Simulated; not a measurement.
# How the Sc(0001) surface relaxes

A slab of four planes of Sc, cut to show its Sc(0001) face. The atoms were relaxed with r²SCAN. Deeper planes are drawn paler.

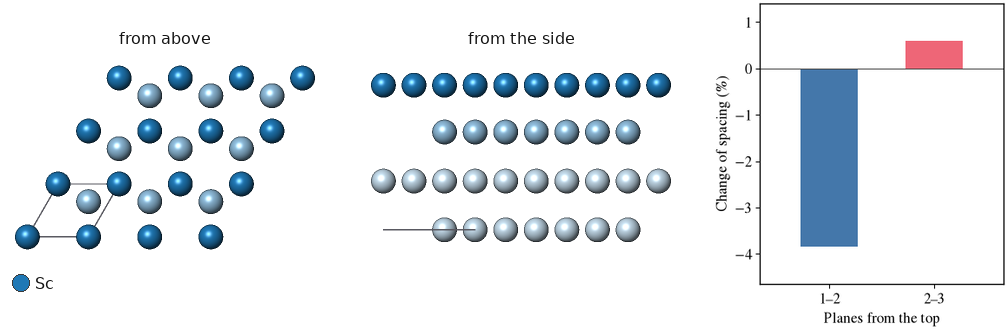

Before relaxing, all planes stood 2.638 Å apart, as in the crystal. The two lowest planes were held in place. The outermost spacing shrinks to 2.536 Å, by 3.9 %, and the one below it grows by 0.6 %. A surface atom has nine nearest neighbours, an atom inside the crystal twelve. On many metal surfaces this lack draws the outermost plane inward. The slab is thin and keeps the crystal's measured lattice constant in the plane, not the one that r²SCAN would give, so the percentages describe this slab better than a thick crystal.

Run time: 9.4 s on 8 threads of Arm Neoverse V2, shared host (relaxation of atoms, r2SCAN, Sc, 4 atoms, k-mesh 10×10×1, cutoff 500 eV).
